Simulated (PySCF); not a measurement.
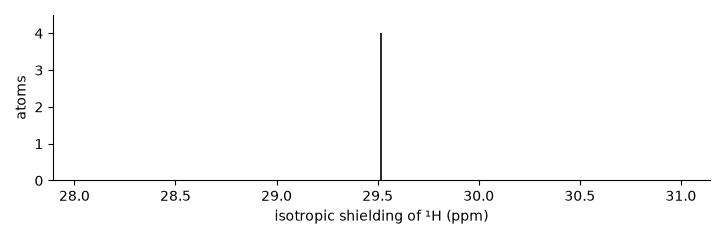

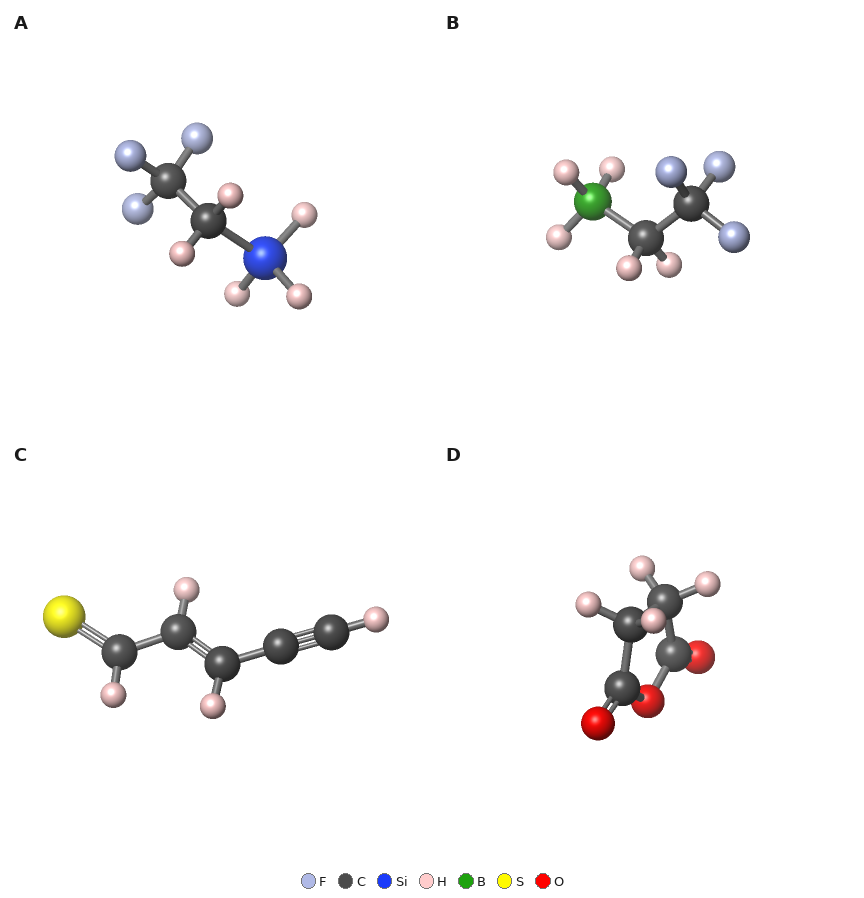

The sticks are computed shieldings of one of the molecules, for one fixed geometry (PBE0-D3(BJ)/def2-SVP) with near-equal lines merged to their mean. Low shielding means a high chemical shift. Method: GIAO PBE0/6-31G* NMR shielding, non-relativistic, gas phase (PySCF 2.14.0).

Which molecule gives this pattern?

Answer. D, `O=C1CCC(=O)O1`. Its 4 H atoms give lines at 29.52 (4 atoms) ppm.

Time and hardware: 4 timed runs behind this (PBE0/6-31G* NMR shielding; inputs of 10 to 11 atoms) took 6.7 to 9.1 s of wall time each, on one thread (processor not recorded).
